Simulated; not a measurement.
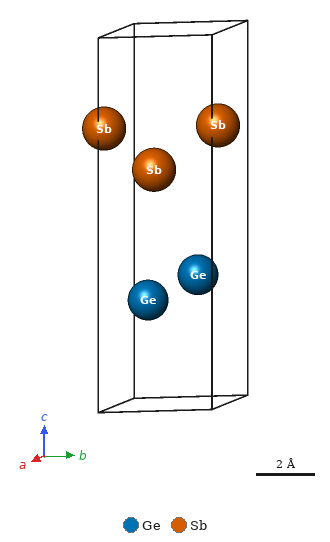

*The input geometry (spheres-only view of the cell of the calculation, with the vacuum cut short, seen slightly off an axis).*

## GeSb: single-point calculation

System: GeSb (slab, 4 atoms in the cell).
Method: DFT PBE+D3(BJ), scalar-relativistic, plane waves, PAW, PAW set soft_1, no spin polarisation.

Figures and captions count atoms from 1; the log counts them from 0 in places.

## The input
```yaml
crystal:
  lattice:
    - [4.045771574, 0.0, 0.0]
    - [-2.022885787, 3.503740961, 0.0]
    - [0.0, 0.0, 19.834200009]
  atoms:
    - { symbol: Ge, position: [0.3333333333, 0.6666666667, 0.2613798898] }
    - { symbol: Ge, position: [0.6666666667, 0.3333333333, 0.2268808421] }
    - { symbol: Sb, position: [0.8333333333, 1.0, 0.5361547229] }
    - { symbol: Sb, position: [0.5, 1.3333333333, 0.4529681564] }
basis:
  ecutwfc: 420
kpoints:
  mp_grid: { grid: [9, 9, 1] }
hamiltonian:
  xc: pbe
  pseudopotentials: { kind: paw, paw: { folder: soft_1 } }
  dispersion: d3bj
scf:
  occupations: { method: gaussian, width: 0.1 }
output:
  forces: true
  eigenvalues: true
efield:
  axis: 3
  dipole_correction: true
  ramp_width: 0.04
```

Run on 1 thread of AMD EPYC 7571, 32 GiB of memory available, shared host.

Launch command:
```bash
dft run input.yaml --threads 1 --pin off --max-ram 3072MiB --backend cpu --events-out ev --progress --plain --runs-dir out
```

## Output
```
Engine: dft, x86_64-unknown-linux-gnu
Pseudopotentials: kind: paw
Pseudopotential: Ge, paw, valence charge 14, recommended cutoff 420 eV (normal), [file]
Pseudopotential: Sb, paw, valence charge 15, recommended cutoff 420 eV (normal), [file]
Functional definition: PBE
  parameter kappa = 0.804
  parameter beta = 0.06672455060314922
  exchange = pbe_x(kappa = kappa, mu = beta*pi^2/3)
  correlation = pbe_c(beta = beta)
Crystal: 4 atoms, lattice volume = 281.156 Å³
Basis set: ecut = 420 eV, 5539 PW (Γ), exchange–correlation on 60×60×270 points (8 copies of the dense FFT grid, shifted against one another)
Bands: 35, of which v1, the nominal top of the filled ones, is band 29 counted from 1 (28 counted from 0)
Symmetry: 1 space group operations
Space group: P1 (ITA 1), of the structure as read, at distance tolerance 6.6e-5 Å
k-points: 41 of 81 (time reversal used)
Non-local potential: Ge, projectors of the file, l = 0: 2, l = 1: 2, l = 2: 3, l = 3: 1
Non-local potential: Sb, projectors of the file, l = 0: 2, l = 1: 2, l = 2: 2, l = 3: 1
PAW form: soft (Blöchl's): semilocal exchange-correlation on the pseudo side does not see the compensation charge
PAW one-centre angular grid: Ge, 590 points (default); XC on 64 Gauss nodes
PAW one-centre angular grid: Sb, 590 points (default); XC on 64 Gauss nodes
Initial wavefunctions: pseudopotential atomic-orbital guess
Functional: x = pbe(κ = 0.804, μ = 0.2195149727645171), c = pbe(β = 0.06672455060314922)
iter 1 solved again at ethr=1.36e-3 eV; its pass at ethr=3.10e-3 eV (dr2=7.91e-1 eV) is discarded
SCF iter   1: F=—  HF=-21559.158956 eV  |F-HF|=—  |Δ(HF+E_count)|=         —  Δρ=1.55e-2  dr2=7.96e-1  ethr=1.36e-3  p=-0.000 e·Å  D=-1.58e-7 V/Å  ΔV_dip=0.00 eV  dr2_dipole=2.76e-2  V_vac-E_F(+/−)=5.44/5.44 eV  ⟨swp⟩=1.0  Hψ=8244  notcnv=0
efield: sawtooth ramp at fractional position 0.8615 (placed from the atoms, in the widest stretch of the axis that holds none; the zero of the levels goes with the place), width 0.0400; the density the first Hamiltonian is built on has a dipole p = -0.000 e·Å; the dipole correction subtracts the counter field D = -1.58e-7 V/Å, which shifts the + side's vacuum level by +0.00 eV against the − side's; the planar-averaged density in the ramp window peaks in size at 8.7e-7 e/Å³
preconditioner: auto → LDOS  [insulator: Δε(μ)=0.144 eV  Ē_g=7.717 eV  σ=0.100 eV  W_gap=0.69  n_scr=54 (ndim 8)  ℏωp=9.4 eV  f_vac=0.502  D(μ)=0.35/eV (n_scr^D=2)  ε∞_Penn≈2.5  β→1.0]
SCF iter   2: F=—  HF=-21559.034135 eV  |F-HF|=—  |Δ(HF+E_count)|=   1.25e-1  Δρ=3.45e-3  dr2=9.75e-2  ethr=1.36e-3  p=0.014 e·Å  D=8.97e-3 V/Å  ΔV_dip=-0.18 eV  dr2_dipole=1.55e-2  V_vac-E_F(+/−)=4.17/4.35 eV  ⟨swp⟩=4.0  Hψ=3177  notcnv=0  defer=24
SCF iter   3: F=—  HF=-21559.055770 eV  |F-HF|=—  |Δ(HF+E_count)|=   2.16e-2  Δρ=3.34e-3  dr2=3.58e-1  ethr=1.68e-4  p=-0.036 e·Å  D=-2.35e-2 V/Å  ΔV_dip=0.47 eV  dr2_dipole=6.89e-2  V_vac-E_F(+/−)=5.05/4.58 eV  ⟨swp⟩=3.0  Hψ=3093  notcnv=0  defer=50  recentre
SCF iter   4: F=—  HF=-21559.017138 eV  |F-HF|=—  |Δ(HF+E_count)|=   3.86e-2  Δρ=1.47e-3  dr2=4.25e-2  ethr=1.68e-4  p=0.011 e·Å  D=7.03e-3 V/Å  ΔV_dip=-0.14 eV  dr2_dipole=1.11e-2  V_vac-E_F(+/−)=4.35/4.49 eV  ⟨swp⟩=3.4  Hψ=2657  notcnv=0  defer=50
SCF iter   5: F=—  HF=-21559.011745 eV  |F-HF|=—  |Δ(HF+E_count)|=   5.39e-3  Δρ=3.82e-4  dr2=2.98e-3  ethr=7.32e-5  p=-0.000 e·Å  D=-1.41e-4 V/Å  ΔV_dip=0.00 eV  dr2_dipole=6.99e-4  V_vac-E_F(+/−)=4.53/4.53 eV  ⟨swp⟩=1.0  Hψ=1747  notcnv=0  defer=49
SCF iter   6: F=—  HF=-21559.011407 eV  |F-HF|=—  |Δ(HF+E_count)|=   3.38e-4  Δρ=6.02e-5  dr2=1.44e-5  ethr=5.14e-6  p=-0.004 e·Å  D=-2.46e-3 V/Å  ΔV_dip=0.05 eV  dr2_dipole=2.21e-9  V_vac-E_F(+/−)=4.58/4.53 eV  ⟨swp⟩=2.0  Hψ=1479  notcnv=0  defer=49
SCF iter   7: F=—  HF=-21559.011426 eV  |F-HF|=—  |Δ(HF+E_count)|=   1.92e-5  Δρ=1.86e-5  dr2=2.31e-6  ethr=2.48e-8  p=-0.004 e·Å  D=-2.47e-3 V/Å  ΔV_dip=0.05 eV  dr2_dipole=8.17e-7  V_vac-E_F(+/−)=4.58/4.54 eV  ⟨swp⟩=2.5  Hψ=2627  notcnv=0  defer=49
SCF iter   8: F=—  HF=-21559.011427 eV  |F-HF|=—  |Δ(HF+E_count)|=   6.10e-7  Δρ=7.09e-6  dr2=2.42e-7  ethr=3.98e-9  p=-0.004 e·Å  D=-2.44e-3 V/Å  ΔV_dip=0.05 eV  dr2_dipole=1.03e-7  V_vac-E_F(+/−)=4.58/4.54 eV  ⟨swp⟩=2.1  Hψ=1643  notcnv=0  defer=49
SCF iter   9: F=-21559.011427 eV  HF=-21559.011427 eV  |F-HF|=7.49e-10  |Δ(HF+E_count)|=   1.15e-7  Δρ=2.11e-6  dr2=1.71e-8  ethr=1.72e-10  p=-0.004 e·Å  D=-2.40e-3 V/Å  ΔV_dip=0.05 eV  dr2_dipole=3.61e-9  V_vac-E_F(+/−)=4.58/4.54 eV  ⟨swp⟩=12.1  Hψ=6449  notcnv=0
SCF 1 converged in 9 iterations: F = -21559.011427 eV  dr2 = 1.71e-8
  greatest PAW one-centre occupation: 0.998 electrons in one spin orbital (limit 2), on the Ge atom at site 1 (counted from 0), in its partial waves of l = 2
SCF converged after 9 iterations
Free energy (F): -21559.011427 eV
Harris-Foulkes:  -21559.011427 eV  (|F-HF|=7.49e-10)
Internal energy: -21559.009005 eV  (E = F + TS)
E sigma→0 (E₀):  -21559.010216 eV
Entropy (-TS):   -0.002422 eV (-0.606 meV/atom)
Fermi energy:    0.583767 eV
Dipole field:    D = -0.002467 V/Å  (p = -0.003833 e·Å, saw-weighted, corrected)
Work function:   Φ+ = 4.5838 eV   Φ− = 4.5349 eV
Levels:          The Fermi level and band energies are counted from a zero that moves with the ramp; work functions are not
--- Per-component energies (eV) ---
  E_band       = -1112.147742
  E_kinetic    = 507.471688
  E_local      = -30177.286087  (includes V_loc(G=0)·N_el)
  E_nonlocal   = 1211.375077
  E_hartree    = 14472.117190
  E_xc         = -338.827457
  E_vxc        = -308.362593  (∫ρ·V_xc dr)
  E_paw        = -13109.654710  (= ΣΔE_a)
  E_vpaw       = -1289.554644  (= ΣTr[D̂ρ^β])
  E_aug_tail   = 0.000301  (compensation charges beyond the density's cutoff)
  E_efield     = 0.000005  (sawtooth field / dipole correction)
  E_vefield    = -0.022279  (∫n·V_field dr)
  E_ewald      = 5876.787774
  E_disp       = -0.992785  (pairwise vdW)
  E_smearing   = -0.002422  (= −TS)
  E_closure    = 0.000000  (closes the sum)
  Σ components = -21559.011427   (vs F -21559.011427, Δ=0.00e0)
--- Forces (eV/Å), atoms counted from 1 ---
  atom   1  Ge    -0.01058835    -0.00163349     0.09863271
  atom   2  Ge     0.03592550    -0.00202407     0.01623863
  atom   3  Sb    -0.00137367    -0.00439437     0.09208227
  atom   4  Sb    -0.02396236     0.00805165    -0.20698573
  max |Σ_I F_I| component: 3.21e-5 eV/Å
--- Band table (eV; the first three rows and the last of 41) ---
  k-point 0: bands = ["-28.2107", "-28.2102", "-28.1302", "-28.1301", "-28.0911", "-28.0154", "-28.0153", "-27.9802", "-27.9308", "-27.9303", "-23.8830", "-23.8808", "-23.8357", "-23.8353", "-23.8334", "-23.7615", "-23.6544", "-23.6520", "-23.6192", "-23.6173", "-11.1035", "-10.6127", "-6.0599", "-2.9484", "-0.3487", "0.1535", "0.1586", "0.5023", "0.5042", "1.1428", "2.1797", "3.2857", "3.2968", "3.4729", "4.4753"]
  k-point 1: bands = ["-28.2095", "-28.2036", "-28.1294", "-28.1259", "-28.0888", "-28.0183", "-28.0158", "-27.9818", "-27.9385", "-27.9310", "-23.8888", "-23.8859", "-23.8474", "-23.8282", "-23.8181", "-23.7545", "-23.6672", "-23.6650", "-23.6105", "-23.6055", "-10.9652", "-10.4787", "-6.0377", "-3.0721", "-1.1304", "-0.6353", "-0.1736", "-0.0938", "0.1974", "2.2782", "2.5519", "3.2051", "3.5687", "3.7215", "4.4071"]
  k-point 2: bands = ["-28.2069", "-28.1844", "-28.1279", "-28.1140", "-28.0815", "-28.0267", "-28.0179", "-27.9866", "-27.9605", "-27.9320", "-23.8979", "-23.8937", "-23.8592", "-23.8163", "-23.8032", "-23.7358", "-23.6873", "-23.6851", "-23.6017", "-23.5867", "-10.5588", "-10.0827", "-6.0841", "-3.9702", "-2.1289", "-1.5620", "-0.6324", "-0.3727", "-0.1032", "1.8364", "2.4935", "3.2517", "3.9494", "4.0410", "5.1231"]
  k-point 40: bands = ["-28.2026", "-28.1424", "-28.1159", "-28.0904", "-28.0604", "-28.0524", "-28.0261", "-28.0156", "-27.9906", "-27.9348", "-23.9090", "-23.8958", "-23.8788", "-23.8060", "-23.7820", "-23.7177", "-23.7075", "-23.6931", "-23.6150", "-23.5551", "-9.4562", "-8.9890", "-6.9472", "-6.1023", "-2.7683", "-1.8614", "-1.6798", "-0.9605", "-0.4294", "1.6918", "2.3120", "3.1564", "3.3752", "3.7341", "5.8063"]
```

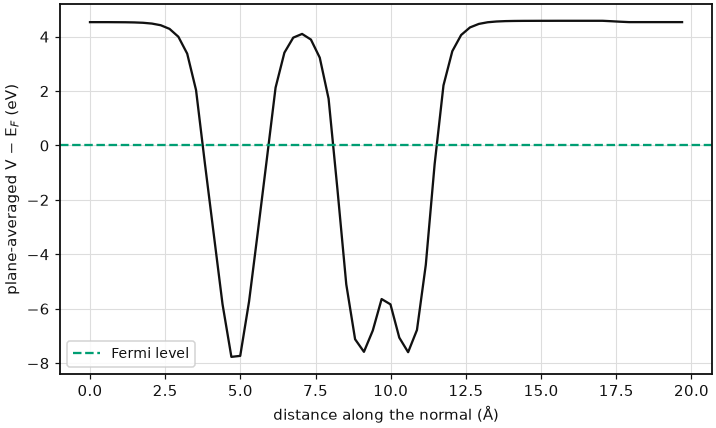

*Plane average of the electrostatic potential energy of an electron across the cell, from the Fermi level.*

The vacuum level lies 4.58 eV above the Fermi level on the upper side and 4.53 eV on the lower.

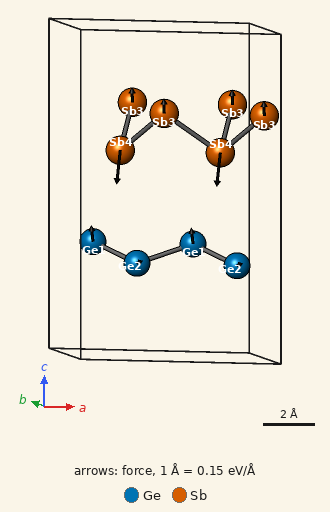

*Forces on the atoms as black arrows (ball-and-stick view of the 2 × 1 repeat of the cell, with the vacuum cut short, seen slightly off an axis; atoms are numbered from 1 in the order of the input).*

The largest act on Sb4 (0.21 eV/Å); Ge1 (0.10 eV/Å); Sb3 (0.09 eV/Å). The geometry is not a stationary point of this energy.

## Summary

- outcome: converged
- electrons treated: 58
- free energy: −21559.0114 eV
- work function, top face: 4.58 eV
- work function, bottom face: 4.53 eV
- Fermi energy: 0.584 eV
- gap on the k-point mesh: 0.13 eV
- work function (upper face): 4.58 eV
- largest force (length of the vector): 0.209 eV/Å
- wall time: 69 s
- peak memory: 0.66 GiB
